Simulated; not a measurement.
## Electronic structure of C$_{6}$H$_{5}$O (pho) (doublet) in real space

Input

```
crystal:
  periodic: [false, false, false]
  atoms:
    - { symbol: O, position_ang: [2.37738778, -0.35092006, -0.31813243] }
    - { symbol: C, position_ang: [1.14892577, -0.20162244, -0.16810925] }
    - { symbol: C, position_ang: [0.21190374, -1.22690553, -0.56467594] }
    - { symbol: C, position_ang: [-1.13507571, -1.04991428, -0.39421037] }
    - { symbol: C, position_ang: [-1.62538623, 0.13556689, 0.17069308] }
    - { symbol: C, position_ang: [-0.74949408, 1.15500209, 0.5687541] }
    - { symbol: C, position_ang: [0.60203339, 1.0040225, 0.40965023] }
    - { symbol: H, position_ang: [0.62424709, -2.1307037, -0.99794476] }
    - { symbol: H, position_ang: [-1.83086786, -1.82528351, -0.69496423] }
    - { symbol: H, position_ang: [-2.69361916, 0.26538965, 0.30115719] }
    - { symbol: H, position_ang: [-1.15078271, 2.06370615, 1.00349599] }
    - { symbol: H, position_ang: [1.30672799, 1.77205223, 0.70652638] }
magnetization:
  spin_polarized: true
  initial_magnetization: 1
basis:
  gaussian: { orbitals: def2-TZVPD }
hamiltonian:
  xc: r2scan
output:
  orbitals: {}
```

Run with:

```sh
dft run input.yaml --threads 4 --pin off --max-ram 10240MiB --backend cpu --events-out ev --progress --plain --runs-dir out
```

⟨S²⟩ = 0.81, above the pure value of 0.75.

Method: DFT r2SCAN, Gaussian basis def2-TZVPD.

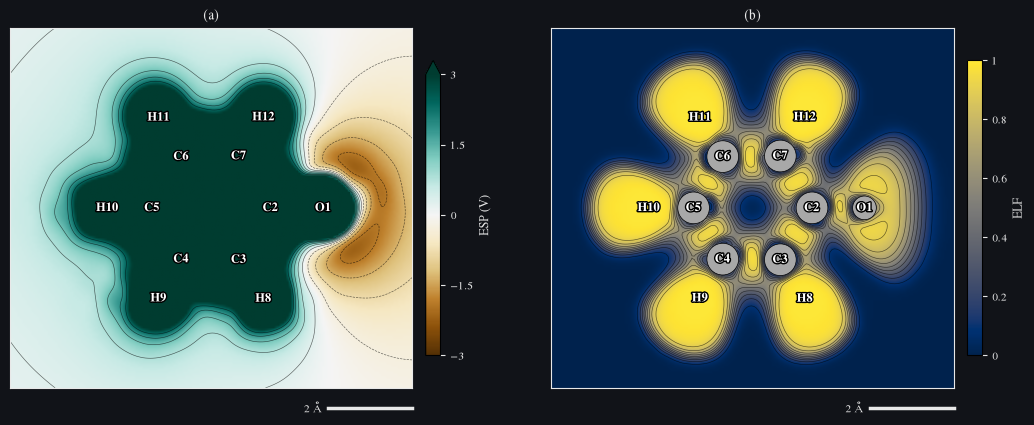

Figure 1. (a) molecular electrostatic potential; (b) ELF on the molecular plane. Grey discs cover the atomic cores in the ELF map.

Read the bonding off the picture.

Answer. The plane passes through O, C and H nuclei. C–O (1.25 Å): the ELF peaks at about 0.90 between the atoms: a polar covalent bond. C–C (1.37 Å): the ELF peaks at about 0.95 between the atoms, as expected for a covalent bond. C–H (1.08 Å): the ELF climbs to about 1 towards the hydrogen, as it does in any bond to H: an ordinary covalent bond to hydrogen. C–C (1.44 Å): the ELF peaks at about 0.95 between the atoms, as expected for a covalent bond. The ELF also peaks beside O1, away from the bonds: non-bonding electrons, paired or unpaired. In this plane, outside the dense part of the molecule, the potential is most negative (−2.2 V) near O1.

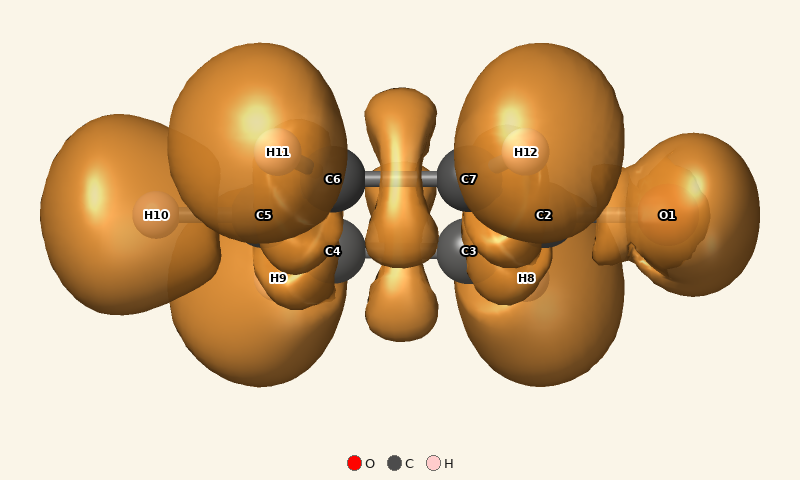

Figure 2. Isosurface of the electron localisation function at 0.75 (orange), seen from one side. Only the valence region is drawn (cores and ρ < 0.01 e/Å³ removed).

What do the ELF domains correspond to?

Answer. The surface consists of six regions between bonded C–C atoms (shared pairs), five regions around hydrogen nuclei and one region on O in which the atom's valence shell and bonds are merged.

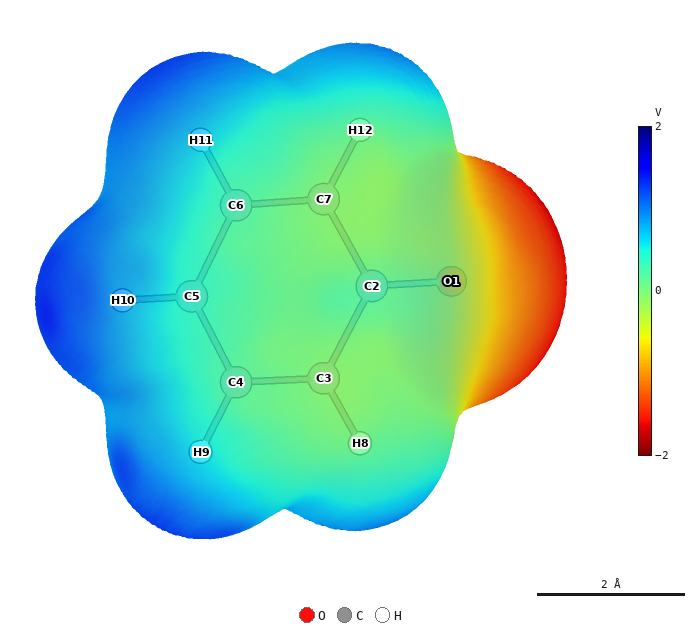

Figure 3. The molecular electrostatic potential painted on the density surface at 0.002 e/bohr³, seen at a tilt; the colour scale runs from red (negative) to blue (positive).

Which sites attract a positive test charge, and which a negative one?

Answer. A positive charge is drawn to the negative regions and a negative charge to the positive ones. The most negative region (about −1.8 V) lies over O1, the most positive (about +1.4 V) over H10. O1 is a likely acceptor of a hydrogen bond.

Run time: the r2SCAN single point behind this (12 atoms in its input) needed 47 s of wall time on 4 threads of Intel Xeon Platinum 8259CL (Skylake/Cascade Lake), with a peak memory of 1.3 GiB. The host was shared, so the time is rough. The program was a development build.
